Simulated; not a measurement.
Run report: GaSb, single-point calculation

- system: GaSb (Fm-3m, 2 atoms in the cell)
- method: DFT, PBEsol, plane waves, PAW, no spin polarisation

The structure was built on a prototype by a generator. Some settings of this run were made unusual or wrong on purpose. The geometry comes from this level: r2SCAN. Figures and captions count atoms from 1; the log counts them from 0 in places.

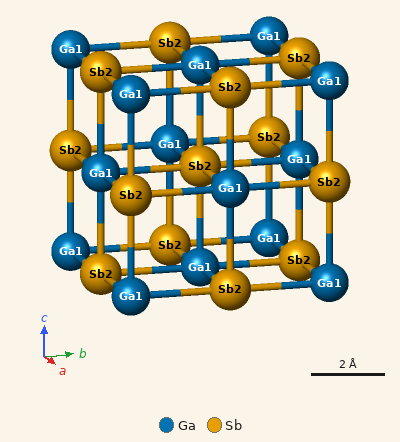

**Figure 1.** The input geometry (ball-and-stick view of the cell 4 times as large as that of the calculation, set on its symmetry axes, seen slightly off an axis; atoms are numbered from 1 in the order of the input). An atom can appear more than once, as a periodic image.

### The input
```yaml
crystal:
  lattice:
    - [0.0, 2.8731179487, 2.8731179487]
    - [2.8731179487, 0.0, 2.8731179487]
    - [2.8731179487, 2.8731179487, 0.0]
  atoms:
    - { symbol: Ga, position: [0.0, 0.0, 0.0] }
    - { symbol: Sb, position: [0.5, 0.5, 0.5] }
kpoints:
  mp_grid: { grid: [1, 1, 1] }
hamiltonian:
  xc: pbesol
scf:
  occupations: { method: fermi_dirac, width: 0.02 }
  n_extra_bands: 4
output:
  forces: true
  stress: true
  eigenvalues: true
```

Hardware: 4 threads of Arm Neoverse V1, 112 GiB of memory available, shared host.

Run as:
```bash
dft run input.yaml --threads 4 --pin off --max-ram 3686MiB --backend cpu --events-out ev --progress --plain --runs-dir out
```

### Output
```
scf.n_extra_bands = 4 over 14 filled bands (N_el = 28.0): the run solves 18 bands
Engine: dft, aarch64-unknown-linux-gnu
Pseudopotentials: kind: paw
Pseudopotential: Ga, paw, valence charge 13, recommended cutoff 420 eV (normal), Ga.paw
Pseudopotential: Sb, paw, valence charge 15, recommended cutoff 420 eV (normal), Sb.paw
Functional definition: PBEsol
  exchange = pbesol_x
  correlation = pbesol_c
Crystal: 2 atoms, lattice volume = 47.434 Å³
Basis set: ecut = 420 eV, 941 PW (Γ), exchange–correlation on 60×60×60 points (8 copies of the dense FFT grid, shifted against one another)
Bands: 18, of which v1, the nominal top of the filled ones, is band 14 counted from 1 (13 counted from 0)
Symmetry: 48 space group operations
Space group: Fm-3m (ITA 225), of the structure as read, at distance tolerance 3.6e-5 Å
k-points: 1
Non-local potential: Ga, projectors of the file, l = 0: 2, l = 1: 2, l = 2: 3, l = 3: 1
Non-local potential: Sb, projectors of the file, l = 0: 2, l = 1: 2, l = 2: 2, l = 3: 2
PAW form: soft (Blöchl's): semilocal exchange-correlation on the pseudo side does not see the compensation charge
PAW frozen core: Ga, regenerated for the run's functional, and the local potential with it (the file was generated under x = pbe(κ = 0.804, μ = 0.2195149727645171), c = pbe(β = 0.06672455060314922))
PAW frozen core: Sb, regenerated for the run's functional, and the local potential with it (the file was generated under x = pbe(κ = 0.804, μ = 0.2195149727645171), c = pbe(β = 0.06672455060314922))
PAW one-centre angular grid: Ga, 590 points (default); XC on 64 Gauss nodes
PAW one-centre angular grid: Sb, 590 points (default); XC on 64 Gauss nodes
Initial density: superposition of atomic densities (neutral atoms: chi_scale 0, normalization atom), corrected by the library's trained network
Initial wavefunctions: pseudopotential atomic-orbital guess
Functional: x = pbesol(κ = 0.804, μ = 0.12345679012345678), c = pbesol(β = 0.046)
SCF iter   1: F=—  HF=-10136.015537 eV  |F-HF|=—  |Δ(HF+E_count)|=         —  Δρ=5.23e-2  dr2=1.33e0  ethr=1.77e-3  ⟨swp⟩=6.0  Hψ=77  notcnv=0
preconditioner: auto → none  [insulator: Δε(μ)=6.071 eV  Ē_g=14.740 eV  σ=0.020 eV  W_gap=0.67  n_scr=14 (ndim 8)  ℏωp=22.9 eV  f_vac=0.000  D(μ)=66.67/eV (n_scr^D=3286)  ε∞_Penn≈3.4]
SCF iter   2: F=—  HF=-10135.667169 eV  |F-HF|=—  |Δ(HF+E_count)|=   3.48e-1  Δρ=2.31e-2  dr2=1.98e-1  ethr=1.77e-3  ⟨swp⟩=3.0  Hψ=44  notcnv=0
SCF iter   3: F=—  HF=-10135.681984 eV  |F-HF|=—  |Δ(HF+E_count)|=   1.48e-2  Δρ=8.09e-3  dr2=2.16e-2  ethr=7.06e-4  ⟨swp⟩=2.0  Hψ=31  notcnv=0
SCF iter   4: F=—  HF=-10135.688957 eV  |F-HF|=—  |Δ(HF+E_count)|=   6.97e-3  Δρ=2.14e-2  dr2=1.45e-1  ethr=7.70e-5  ⟨swp⟩=2.0  Hψ=31  notcnv=0  recentre
SCF iter   5: F=—  HF=-10135.694121 eV  |F-HF|=—  |Δ(HF+E_count)|=   5.16e-3  Δρ=2.25e-2  dr2=1.74e-1  ethr=7.70e-5  ⟨swp⟩=2.0  Hψ=21  notcnv=0
SCF iter   6: F=—  HF=-10135.696673 eV  |F-HF|=—  |Δ(HF+E_count)|=   2.55e-3  Δρ=3.11e-2  dr2=2.66e-1  ethr=7.70e-5  ⟨swp⟩=3.0  Hψ=31  notcnv=0
SCF iter   7: F=—  HF=-10135.696948 eV  |F-HF|=—  |Δ(HF+E_count)|=   2.75e-4  Δρ=3.10e-2  dr2=2.67e-1  ethr=7.70e-5  ⟨swp⟩=1.0  Hψ=18  notcnv=0
SCF iter   8: F=—  HF=-10135.693691 eV  |F-HF|=—  |Δ(HF+E_count)|=   3.26e-3  Δρ=2.85e-2  dr2=2.17e-1  ethr=7.70e-5  ⟨swp⟩=1.0  Hψ=18  notcnv=0
SCF iter   9: F=—  HF=-10135.686622 eV  |F-HF|=—  |Δ(HF+E_count)|=   7.07e-3  Δρ=1.97e-2  dr2=1.01e-1  ethr=7.70e-5  ⟨swp⟩=2.0  Hψ=21  notcnv=0
SCF iter  10: F=—  HF=-10135.681503 eV  |F-HF|=—  |Δ(HF+E_count)|=   5.12e-3  Δρ=7.54e-3  dr2=1.51e-2  ethr=7.70e-5  ⟨swp⟩=2.0  Hψ=21  notcnv=0
SCF iter  11: F=—  HF=-10135.680758 eV  |F-HF|=—  |Δ(HF+E_count)|=   7.46e-4  Δρ=1.42e-3  dr2=3.69e-4  ethr=5.40e-5  ⟨swp⟩=2.0  Hψ=21  notcnv=0
SCF iter  12: F=—  HF=-10135.680891 eV  |F-HF|=—  |Δ(HF+E_count)|=   1.33e-4  Δρ=9.79e-4  dr2=1.78e-4  ethr=1.32e-6  ⟨swp⟩=2.0  Hψ=25  notcnv=0
SCF iter  13: F=—  HF=-10135.681062 eV  |F-HF|=—  |Δ(HF+E_count)|=   1.71e-4  Δρ=8.51e-5  dr2=2.20e-6  ethr=6.36e-7  ⟨swp⟩=6.0  Hψ=64  notcnv=0
SCF iter  14: F=—  HF=-10135.681044 eV  |F-HF|=—  |Δ(HF+E_count)|=   1.75e-5  Δρ=1.99e-5  dr2=1.12e-7  ethr=7.86e-9  ⟨swp⟩=2.0  Hψ=25  notcnv=0
SCF iter  15: F=—  HF=-10135.681044 eV  |F-HF|=—  |Δ(HF+E_count)|=   1.32e-7  Δρ=2.87e-5  dr2=2.72e-7  ethr=3.57e-10  ⟨swp⟩=6.0  Hψ=79  notcnv=0
SCF iter  16: F=-10135.681044 eV  HF=-10135.681044 eV  |F-HF|=3.10e-9  |Δ(HF+E_count)|=   1.87e-8  Δρ=3.57e-6  dr2=4.55e-9  ethr=3.57e-10  ⟨swp⟩=3.0  Hψ=55  notcnv=0
SCF 1 converged in 16 iterations: F = -10135.681044 eV  dr2 = 4.55e-9
  greatest PAW one-centre occupation: 0.997 electrons in one spin orbital (limit 2), on the Sb atom at site 1 (counted from 0), in its partial waves of l = 2
```

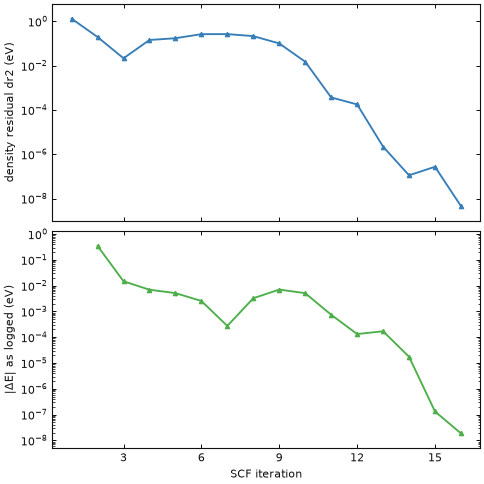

**Figure 2.** Convergence of the self-consistent field: density residual dr2 and size of the energy change against the SCF iteration. The residual falls unevenly and jumps up by a factor of two or more 2 times on the way down.

```
SCF converged after 16 iterations
Free energy (F): -10135.681044 eV
Harris-Foulkes:  -10135.681044 eV  (|F-HF|=3.10e-9)
Internal energy: -10135.591140 eV  (E = F + TS)
E sigma→0 (E₀):  -10135.636092 eV
Entropy (-TS):   -0.089904 eV (-44.952 meV/atom)
Fermi energy:    10.637746 eV
--- Per-component energies (eV) ---
  E_band       = -147.952689
  E_kinetic    = 350.515164
  E_local      = -3415.756909  (includes V_loc(G=0)·N_el)
  E_nonlocal   = 784.253642
  E_hartree    = 1591.843976
  E_xc         = -213.196833
  E_vxc        = -163.355790  (∫ρ·V_xc dr)
  E_paw        = -6438.543138  (= ΣΔE_a)
  E_vpaw       = -887.298208  (= ΣTr[D̂ρ^β])
  E_aug_tail   = -0.000106  (compensation charges beyond the density's cutoff)
  E_ewald      = -2795.901772
  E_core_change = 1.194835  (= ΣΔE_core)
  E_smearing   = -0.089904  (= −TS)
  E_closure    = -0.000000  (closes the sum)
  Σ components = -10135.681044   (vs F -10135.681044, Δ=0.00e0)
--- Forces (eV/Å), atoms counted from 1 ---
  atom   1  Ga    -0.00000000    -0.00000000    -0.00000000
  atom   2  Sb     0.00000000    -0.00000000     0.00000000
  max |Σ_I F_I| component: 1.71e-24 eV/Å
--- Stress (GPa, compression-positive) ---
       74.716164      -0.000000      -0.000000
       -0.000000      74.716164       0.000000
        0.000000       0.000000      74.716164
  P = ⅓ Tr σ = 74.7162 GPa (747.162 kbar)
--- Band table (eV) ---
  k-point 0: bands = ["-17.0508", "-17.0508", "-17.0508", "-17.0256", "-17.0256", "-3.8324", "-3.8324", "-3.8324", "-3.8278", "-3.8278", "-1.4670", "10.6134", "10.6165", "10.6165", "10.6165", "16.5848", "16.5848", "16.5848"]
```

### What the run reported

```tsv
quantity	value
outcome	converged
space group (tolerance 0.01 Å)	Fm-3m (225)
electrons treated	28
free energy	−10135.6810 eV
Fermi energy	10.638 eV
band gap	none (metallic)
pressure	74.72 GPa
largest force (length of the vector)	under 0.001 eV/Å
wall time	0.54 s (CPU time 1.2 s)
peak memory	0.29 GiB
```

Some settings of this run were drawn to be unusual or wrong. It converged; results that depend on the unusual settings are not reference values.
